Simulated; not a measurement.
# H on the S site in CaS: how the atoms around it move

H on the S site in CaS, a crystal with space group Fm3̄m: charge state +1, in a supercell of 64 atoms. The atoms were relaxed with LDA.

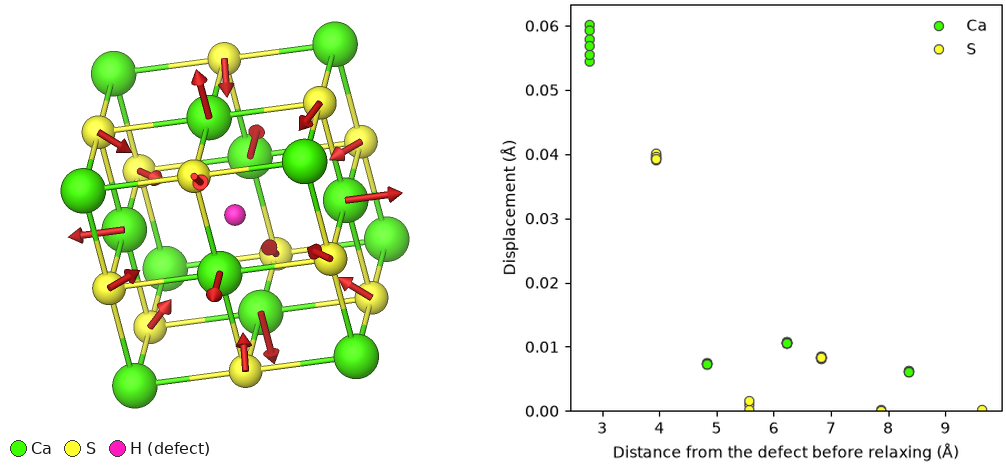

Left: the surroundings of the defect before relaxing, with arrows 25 times as long as the displacements. Right: how far each other atom moves.

The nearest neighbours of the H atom are six Ca. Their distance from it grows from 2.78 to 2.84 Å on average. The largest displacement of another atom is 0.06 Å; beyond 5.6 Å, half the shortest distance between a defect and its periodic image, no atom moves by more than 0.02 Å.

Cost of the run (relaxation of atoms, LDA, Ca32HS31, 64 atoms, charge +1, k-mesh 1×1×1, cutoff 420 eV): 44 s of wall time on 4 threads of AMD EPYC 7R43 (Zen 3), shared host.
